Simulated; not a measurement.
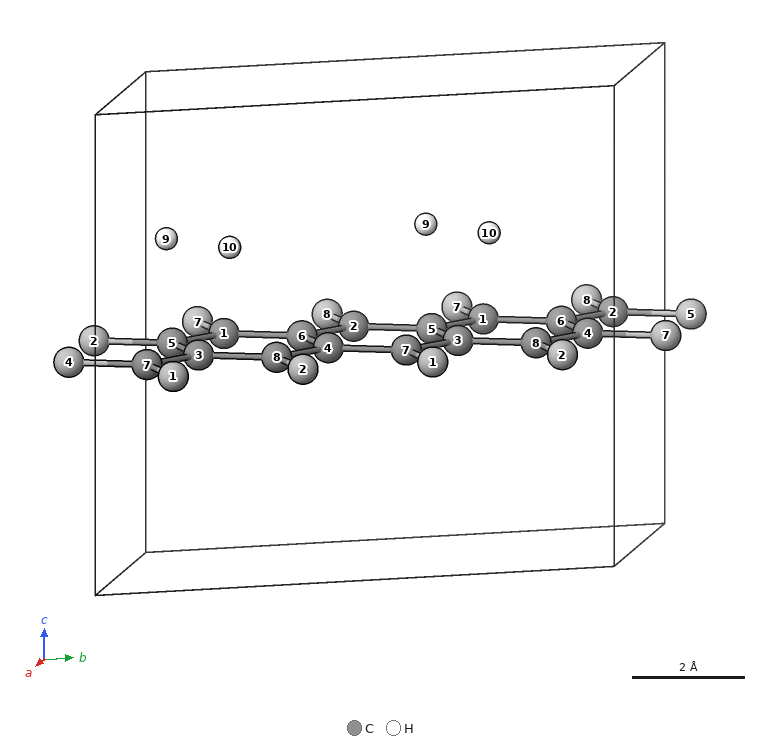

*The structure (ball-and-stick view of the 1 × 2 repeat of the cell, with the vacuum cut short, seen slightly off an axis; neighbours outside the cell are drawn fainter; atoms are numbered from 1 in the order of the input).*

Single-point calculation, with input and output: C4H

The run: single-point calculation of C4H (slab, 10 atoms in the cell). Method and program: DFT PBE+D3(BJ), scalar-relativistic, plane waves, PAW, PAW set soft_1, no spin polarisation.

Figures and captions count atoms from 1; the log counts them from 0 in places.

Input
```yaml
crystal:
  lattice:
    - [4.9314011428, 1.0e-10, 0.0]
    - [-2.4657005715, 4.2707186659, 0.0]
    - [0.0, 0.0, 18.0]
  atoms:
    - { symbol: C, position: [0.1666666667, 0.3333333333, 0.2222222222] }
    - { symbol: C, position: [0.1666666667, 0.8333333333, 0.2222222222] }
    - { symbol: C, position: [0.6666666667, 0.3333333333, 0.2222222222] }
    - { symbol: C, position: [0.6666666667, 0.8333333333, 0.2222222222] }
    - { symbol: C, position: [0.3333333333, 0.1666666667, 0.2222222222] }
    - { symbol: C, position: [0.3333333333, 0.6666666667, 0.2222222222] }
    - { symbol: C, position: [0.8333333333, 0.1666666667, 0.2222222222] }
    - { symbol: C, position: [0.8333333333, 0.6666666667, 0.2222222222] }
    - { symbol: H, position: [0.0984195556, 0.0984211684, 0.3183333333] }
    - { symbol: H, position: [0.4015804444, 0.4015788316, 0.3183333333] }
basis:
  ecutwfc: 420
kpoints:
  mp_grid: { grid: [6, 6, 1] }
hamiltonian:
  xc: pbe
  pseudopotentials: { kind: paw, paw: { folder: soft_1 } }
  dispersion: d3bj
scf:
  occupations: { method: gaussian, width: 0.1 }
output:
  forces: true
  eigenvalues: true
  write_density: true
  write_potential: true
  elf: true
  volumetric_format: npy
efield:
  axis: 3
  dipole_correction: true
  ramp_width: 0.04
```

Run as:
```bash
dft run input.yaml --threads 1 --pin off --max-ram 3072MiB --backend cpu --events-out ev --progress --plain --runs-dir out
```

Log
```
Warning: the atoms were moved onto the symmetric positions of the space group found under crystal.symmetry.tolerance 1.0e-5 (fractional; no operation is sought that the atoms, as they stand in a round, miss by more than twice it, and no atom is moved by as much as it), and the run uses the moved positions. Before a round's move an operation carried an atom to 1.38e-5 Å from where it should land, the largest such distance. Atom 8 (counting from 0) moved farthest, by 6.89e-6 Å; the longest move in fractions of the cell, of whichever atom, is 0.11 of the tolerance, in 1 round. To run the atoms as typed, lower crystal.symmetry.tolerance until the operations that they miss are no longer found, or set crystal.symmetry.detect: false (a key that needs symmetry detection or time reversal refuses this as the deck is read). The positions used, in the order of the run's atom list: position: [0.1666666667, 0.3333333333, 0.2222222222]; position: [0.1666666667, 0.8333333333, 0.2222222222]; position: [0.6666666667, 0.3333333333, 0.2222222222]; position: [0.6666666667, 0.8333333333, 0.2222222222]; position: [0.3333333333, 0.1666666667, 0.2222222222]; position: [0.3333333333, 0.6666666667, 0.2222222222]; position: [0.8333333333, 0.1666666667, 0.2222222222]; position: [0.8333333333, 0.6666666667, 0.2222222222]; position: [0.098420362, 0.09842036199999998, 0.3183333333]; position: [0.401579638, 0.401579638, 0.3183333333]; The lattice was moved too: crystal.lattice keeps the space group found at crystal.symmetry.tolerance 1.0e-5 only nearly: the operation that it misses by the most changes a squared length by the fraction 1.68e-11. The run uses the lattice that is a stretch of the typed one, with no rotation, onto the one that keeps every operation to a double's rounding (on a very oblique basis the stretch itself rounds by more); the deck's lattice vector that moved farthest moved by 2.07e-11 Å. To run the lattice as typed, set crystal.symmetry.detect: false, as for the atoms. crystal.lattice made exact, in Å and degrees: [[4.931401142817894, 1.1033056358512191e-10, 0.0], [-2.4657005715, 4.270718665879339, 0.0], [0.0, 0.0, 18.0]]. Pasted over the deck's crystal.lattice, beside positions in fractional coordinates, it runs the same cell (given as lengths and angles, that cell in the form's own orientation, a rigid turn of the misfit's size from the one run here, for which a checkpoint.post_process_only pass over this run's state can be refused: where this run relaxes nothing, give such a pass this deck's own crystal.lattice, as typed; behind a relaxation, as crystal.lattice, the state's own cell, identity.cell in its checkpoint.json), and a matrix so pasted ends this notice, except on a very skew basis of the lattice, where the rounding of the pasted numbers themselves can read as a misfit: the cell is then moved again, and that move is told again. The lattice as run is in this notice's lattice.as_run_ang field (Run.prep()["deck_notices"] in Python, the deck_notice line of an events file, deck_notices of dft run --dry-run=json, or deck_notices in record.json in the deck's checkpoint.write directory).
Engine: dft, aarch64-unknown-linux-gnu
Pseudopotentials: kind: paw
Pseudopotential: C, paw, valence charge 4, recommended cutoff 420 eV (normal), [file]
Pseudopotential: H, paw, valence charge 1, recommended cutoff 420 eV (normal), [file]
Functional definition: PBE
  parameter kappa = 0.804
  parameter beta = 0.06672455060314922
  exchange = pbe_x(kappa = kappa, mu = beta*pi^2/3)
  correlation = pbe_c(beta = beta)
Crystal: 10 atoms, lattice volume = 379.091 Å³
Basis set: ecut = 420 eV, 7375 PW (Γ), exchange–correlation on 72×72×250 points (8 copies of the dense FFT grid, shifted against one another)
Bands: 27, of which v1, the nominal top of the filled ones, is band 17 counted from 1 (16 counted from 0)
Symmetry: 4 space group operations
Space group: Cmm2 (ITA 35), of the structure as read, at distance tolerance 7.2e-5 Å
k-points: 13 of 36
Non-local potential: C, projectors of the file, l = 0: 2, l = 1: 2, l = 2: 1
Non-local potential: H, projectors of the file, l = 0: 2, l = 1: 1
PAW form: soft (Blöchl's): semilocal exchange-correlation on the pseudo side does not see the compensation charge
PAW one-centre angular grid: C, 110 points (default); XC on 64 Gauss nodes
PAW one-centre angular grid: H, 110 points (default); XC on 64 Gauss nodes
Initial wavefunctions: pseudopotential atomic-orbital guess
Functional: x = pbe(κ = 0.804, μ = 0.2195149727645171), c = pbe(β = 0.06672455060314922)
SCF iter   1: F=—  HF=-2040.289192 eV  |F-HF|=—  |Δ(HF+E_count)|=         —  Δρ=5.59e-2  dr2=1.13e1  ethr=3.10e-3  p=-0.000 e·Å  D=-2.13e-6 V/Å  ΔV_dip=0.00 eV  dr2_dipole=1.31e-2  V_vac-E_F(+/−)=7.66/7.66 eV  ⟨swp⟩=9.7  Hψ=2211  notcnv=0  defer=14
efield: sawtooth ramp at fractional position 0.7503 (placed from the atoms, in the widest stretch of the axis that holds none; the zero of the levels goes with the place), width 0.0400; the density the first Hamiltonian is built on has a dipole p = -0.000 e·Å; the dipole correction subtracts the counter field D = -2.13e-6 V/Å, which shifts the + side's vacuum level by +0.00 eV against the − side's; the planar-averaged density in the ramp window peaks in size at 1.5e-6 e/Å³
preconditioner: auto → Resta (q_TF=auto, 1.825 Å⁻¹)  ε∞=1.5  [insulator: Δε(μ)=0.330 eV  Ē_g=15.612 eV  σ=0.100 eV  W_gap=0.98  n_scr=52 (ndim 8)  ℏωp=11.1 eV  f_vac=0.714  D(μ)=0.12/eV (n_scr^D=0)  ε∞_Penn≈1.5  vacuum switching on, ρ_ref=1.8e-2 e/Å³]
SCF iter   2: F=—  HF=-2036.262907 eV  |F-HF|=—  |Δ(HF+E_count)|=    4.03e0  Δρ=2.28e-2  dr2=1.49e0  ethr=3.10e-3  p=0.075 e·Å  D=3.58e-2 V/Å  ΔV_dip=-0.64 eV  dr2_dipole=5.19e-2  V_vac-E_F(+/−)=5.36/6.01 eV  ⟨swp⟩=4.0  Hψ=941  notcnv=0  defer=62
preconditioner: auto → LDOS  [insulator: Δε(μ)=0.195 eV  Ē_g=14.413 eV  σ=0.100 eV  W_gap=0.83  n_scr=52 (ndim 8)  ℏωp=11.1 eV  f_vac=0.725  D(μ)=0.56/eV (n_scr^D=2)  ε∞_Penn≈1.6  β→1.0]
SCF iter   3: F=—  HF=-2035.862325 eV  |F-HF|=—  |Δ(HF+E_count)|=   4.01e-1  Δρ=5.86e-3  dr2=3.40e-1  ethr=3.10e-3  p=-0.217 e·Å  D=-1.03e-1 V/Å  ΔV_dip=1.86 eV  dr2_dipole=3.29e-2  V_vac-E_F(+/−)=5.75/3.89 eV  ⟨swp⟩=3.5  Hψ=788  notcnv=0  defer=52
SCF iter   4: F=—  HF=-2035.780886 eV  |F-HF|=—  |Δ(HF+E_count)|=   8.14e-2  Δρ=2.02e-3  dr2=3.49e-2  ethr=1.00e-3  p=-0.094 e·Å  D=-4.48e-2 V/Å  ΔV_dip=0.81 eV  dr2_dipole=3.26e-3  V_vac-E_F(+/−)=5.39/4.58 eV  ⟨swp⟩=3.6  Hψ=645  notcnv=0  defer=50
SCF iter   5: F=—  HF=-2035.771948 eV  |F-HF|=—  |Δ(HF+E_count)|=   8.94e-3  Δρ=4.73e-4  dr2=1.59e-3  ethr=1.03e-4  p=-0.116 e·Å  D=-5.55e-2 V/Å  ΔV_dip=1.00 eV  dr2_dipole=1.36e-4  V_vac-E_F(+/−)=5.45/4.45 eV  ⟨swp⟩=2.8  Hψ=628  notcnv=0  defer=45
SCF iter   6: F=—  HF=-2035.771715 eV  |F-HF|=—  |Δ(HF+E_count)|=   2.33e-4  Δρ=8.43e-5  dr2=4.96e-5  ethr=4.67e-6  p=-0.121 e·Å  D=-5.79e-2 V/Å  ΔV_dip=1.04 eV  dr2_dipole=2.78e-6  V_vac-E_F(+/−)=5.46/4.42 eV  ⟨swp⟩=2.0  Hψ=470  notcnv=0  defer=45
SCF iter   7: F=—  HF=-2035.771614 eV  |F-HF|=—  |Δ(HF+E_count)|=   1.01e-4  Δρ=2.55e-5  dr2=2.65e-6  ethr=1.46e-7  p=-0.122 e·Å  D=-5.84e-2 V/Å  ΔV_dip=1.05 eV  dr2_dipole=9.47e-8  V_vac-E_F(+/−)=5.47/4.42 eV  ⟨swp⟩=2.0  Hψ=540  notcnv=0  defer=45
SCF iter   8: F=-2035.771616 eV  HF=-2035.771615 eV  |F-HF|=2.31e-7  |Δ(HF+E_count)|=   1.48e-6  Δρ=6.52e-6  dr2=7.55e-8  ethr=2.94e-10  p=-0.122 e·Å  D=-5.84e-2 V/Å  ΔV_dip=1.05 eV  dr2_dipole=1.27e-11  V_vac-E_F(+/−)=5.47/4.42 eV  ⟨swp⟩=25.2  Hψ=3807  notcnv=0
SCF 1 converged in 8 iterations: F = -2035.771616 eV  dr2 = 7.55e-8
  greatest PAW one-centre occupation: 0.677 electrons in one spin orbital (limit 2), on the C atom at site 4 (counted from 0), in its partial waves of l = 0
WARN: The output density's exchange-correlation potential varies sharply where the density is thin. Do not read a vacuum level from v_tot or v_xc, or from such a field of the output density. On a cell that repeats whose density bears no net charge and no dipole along the vacuum's axis use v_es (v_loc + v_h of the components); under efield.dipole_correction with no amplitude use v_es + v_field, which holds any external_charges[].barrier, or the levels of the report's work_function block, which leave it out; under a non-zero efield.amplitude the vacuum is tilted and has no level; on a cell that repeats and bears such a dipole with no correction it is tilted too, and efield.dipole_correction with no amplitude gives each side of its ramp a level where efield: is served; in a cell that repeats whose density bears a net charge (total_charge, or a fill off its count) it is curved and has none; of a slab under crystal.periodic whose density bears no net charge use v_es, which has a level on each side, short of where the two are joined; of another it falls or rises all the way out and has none; of a slab beside external_charges read slab_vacuum_level instead, which it has where they leave it neutral. The grid or the basis barely resolves most such structure, and the values can differ between equally converged runs; as a rule a tighter scf.convergence.dr2_threshold does not remove it. Where the density itself ripples (under the LDA too) a higher basis.ecutwfc lessens it. The files hold the spikes' plane waves up to the density's cutoff. Files: v_tot_of_output_density and the like, and their columns of v_z.tsv (output.write_potential); v_xc_of_output_density and the like, and their columns of v_comp_z.tsv (output.write_potential_components). Measured: with its Gaussian average of σ = 0.25 Å subtracted twice, the exchange-correlation potential is over 0.1 eV at 428 of the grid points where the equally averaged density (valence and model cores) is under 1e-3 e/Å³, and 0.317 eV at the most among them, at an averaged density of 8.7e-4 e/Å³. The input density's (outcome.potential() and, of a run that writes arrays, v_tot and v_xc) is over 0.1 eV, so measured, at 887 points of its own thin density, 0.313 eV at the most. See output.write_potential in the manual, Limitations
SCF converged after 8 iterations
Free energy (F): -2035.771616 eV
Harris-Foulkes:  -2035.771615 eV  (|F-HF|=2.31e-7)
Internal energy: -2035.770383 eV  (E = F + TS)
E sigma→0 (E₀):  -2035.770999 eV
Entropy (-TS):   -0.001233 eV (-0.123 meV/atom)
Fermi energy:    -2.614040 eV
Dipole field:    D = -0.058371 V/Å  (p = -0.122286 e·Å, saw-weighted, corrected)
Work function:   Φ+ = 5.4683 eV   Φ− = 4.4177 eV
Levels:          The Fermi level and band energies are counted from a zero that moves with the ramp; work functions are not
--- Per-component energies (eV) ---
  E_band       = -390.144153
  E_kinetic    = 731.052517
  E_local      = -12467.719282  (includes V_loc(G=0)·N_el)
  E_nonlocal   = 188.829500
  E_hartree    = 5852.728055
  E_xc         = -391.073263
  E_vxc        = -482.548414  (∫ρ·V_xc dr)
  E_paw        = -801.567028  (= ΣΔE_a)
  E_vpaw       = -63.704740  (= ΣTr[D̂ρ^β])
  E_aug_tail   = -0.001264  (compensation charges beyond the density's cutoff)
  E_efield     = 0.003569  (sawtooth field / dipole correction)
  E_vefield    = -1.507577  (∫n·V_field dr)
  E_ewald      = 4852.885281
  E_disp       = -0.908469  (pairwise vdW)
  E_smearing   = -0.001233  (= −TS)
  E_closure    = 0.000000  (closes the sum)
  Σ components = -2035.771616   (vs F -2035.771616, Δ=0.00e0)
--- Forces (eV/Å), atoms counted from 1 ---
  atom   1  C     -0.72224041     0.41698569    -1.47765537
  atom   2  C      0.03696319     0.17114513    -0.31615371
  atom   3  C     -0.12973443    -0.11758363    -0.31615371
  atom   4  C     -0.19054701     0.11001237     0.23877418
  atom   5  C      0.72224041    -0.41698569    -1.47765537
  atom   6  C     -0.03696319    -0.17114513    -0.31615371
  atom   7  C      0.12973443     0.11758363    -0.31615371
  atom   8  C      0.19054701    -0.11001237     0.23877418
  atom   9  H      1.72537358     2.98843471     1.87099833
  atom  10  H     -1.72537358    -2.98843471     1.87099833
  max |Σ_I F_I| component: 3.81e-4 eV/Å
--- Band table (eV; the first three rows and the last of 13) ---
  k-point 0: bands = ["-22.2610", "-17.0836", "-16.9731", "-16.9189", "-16.0228", "-15.9935", "-15.9076", "-10.8301", "-9.1474", "-9.1275", "-9.1052", "-6.1302", "-5.7227", "-5.7201", "-5.1117", "-4.9915", "-4.0754", "-2.4629", "-1.0475", "-0.8106", "1.2404", "1.3031", "2.4132", "2.7465", "3.8394", "4.6435", "4.6549"]
  k-point 1: bands = ["-22.0968", "-18.2756", "-17.4072", "-17.3704", "-15.3293", "-15.2874", "-14.4475", "-10.6431", "-9.6219", "-9.6051", "-8.9625", "-6.6287", "-6.3716", "-6.0651", "-5.4497", "-5.2212", "-4.0323", "-1.8697", "-0.5846", "-0.3262", "1.1391", "1.4816", "2.6445", "2.9766", "4.0632", "4.6704", "4.9090"]
  k-point 2: bands = ["-21.6060", "-19.6715", "-17.8324", "-17.7897", "-14.1507", "-14.1112", "-12.3429", "-10.7805", "-10.7591", "-10.0854", "-8.4883", "-8.0338", "-7.7946", "-6.8653", "-5.8787", "-5.4338", "-3.7341", "-1.2230", "-0.1092", "0.1293", "2.1026", "2.2932", "3.3045", "3.5670", "4.5863", "4.7420", "4.9989"]
  k-point 12: bands = ["-20.8759", "-20.7060", "-17.9937", "-17.9372", "-13.2354", "-13.2190", "-11.7202", "-11.6776", "-10.2117", "-10.1006", "-9.5323", "-8.5557", "-7.7773", "-7.7217", "-6.0301", "-5.6182", "-3.6179", "-0.3094", "0.0464", "0.1124", "2.5920", "3.2067", "3.5642", "4.2280", "4.4671", "4.5003", "4.6011"]
```

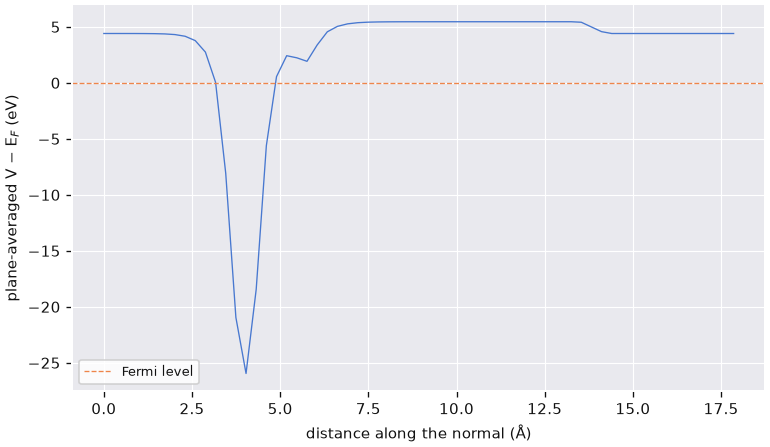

*Plane average of the electrostatic potential energy of an electron across the cell, from the Fermi level.*

The vacuum level lies 5.47 eV above the Fermi level on the upper side and 4.42 eV on the lower.

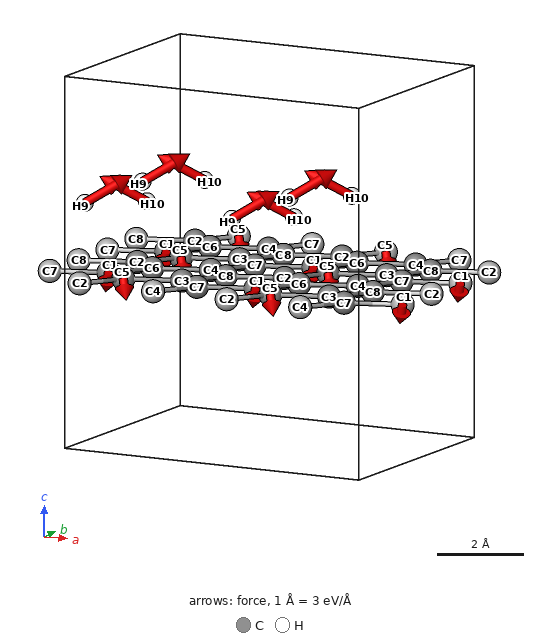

*Forces on the atoms as red arrows (ball-and-stick view of the 2 × 2 repeat of the cell, with the vacuum cut short, seen slightly off an axis; neighbours outside the cell are drawn fainter; atoms are numbered from 1 in the order of the input).*

The largest act on H9, H10 (3.93 eV/Å); C1, C5 (1.70 eV/Å). The geometry is not a stationary point of this energy.

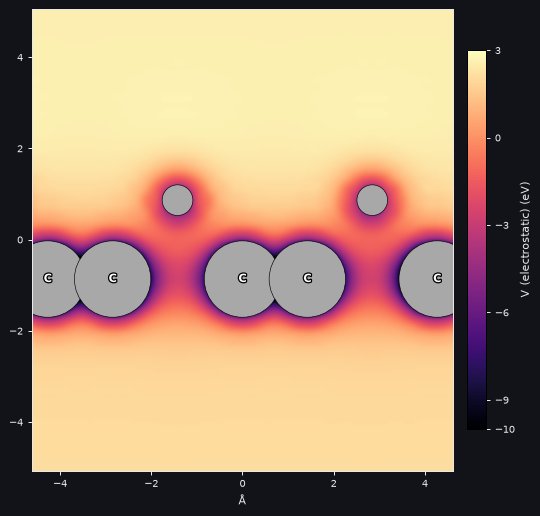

*Electrostatic potential energy of an electron on the (110) plane of the calculation cell, a cut from vacuum to vacuum. Grey discs, where drawn, cover atomic cores.*

The section cuts through C sites. Core electrons are frozen (PAW), so the fields are smoothed inside the atomic spheres.

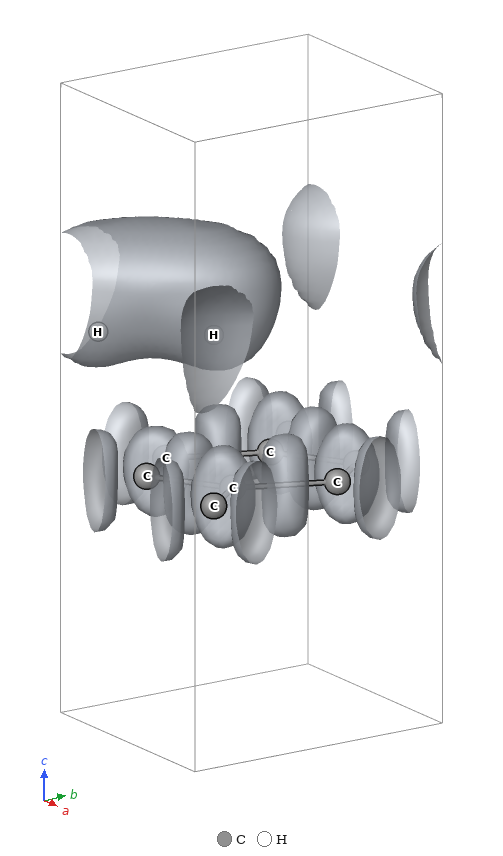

*Isosurface of the ELF at 0.8 (grey), seen slightly off an axis. Only the valence region is drawn (cores and ρ < 0.01 e/Å³ removed). Sticks mark near contacts.*

Counts are for one cell; the picture repeats the cell along the surface. Along the contacts the grid gives the following. C–C (1.42 Å): the ELF peaks at about 0.95 between the atoms (localised, shared-pair bonding).

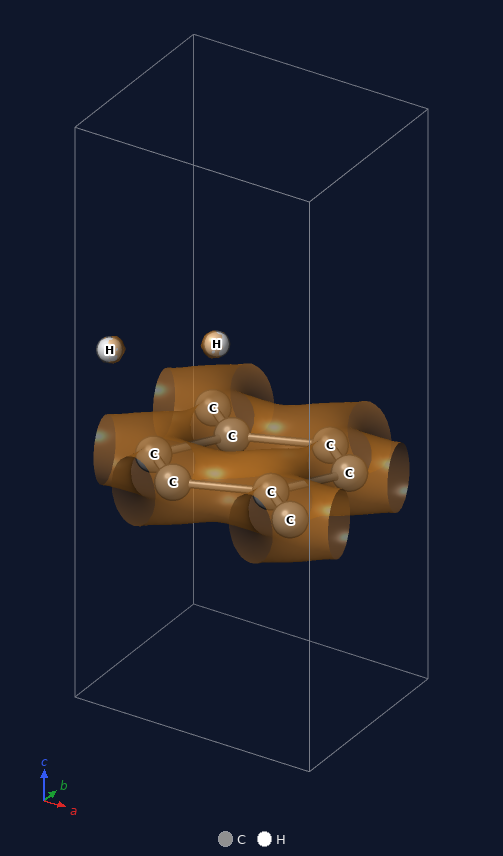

*Isosurface of the valence charge density (pseudo) at 1 e/Å³ (orange), seen slightly off an axis. Sticks mark near contacts.*

At this value the density is joined into sheets; it holds about 50 % of the electrons treated as valence. It is pinched off along the H–H (1.50 Å) contacts. On the grid the lowest density along these lines, outside the cores, is 2 e/Å³ (C–C, 1.42 Å) and 0.42 e/Å³ (H–H, 1.50 Å).

Key numbers

| quantity | value |
| --- | --- |
| outcome | converged |
| electrons treated | 34 |
| free energy | −2035.7716 eV |
| work function, top face | 5.47 eV |
| work function, bottom face | 4.42 eV |
| Fermi energy | −2.614 eV |
| gap on the k-point mesh | 0.27 eV |
| work function (upper face) | 5.47 eV |
| largest force (length of the vector) | 3.925 eV/Å |
| hardware | 1 thread of Arm Neoverse V2, 24 GiB of memory available, shared host |
| wall time | 18 s |
| peak memory | 0.46 GiB |

Notes

The program warns: the structure was made exactly symmetric; the exchange-correlation potential is rough where the density is thin.
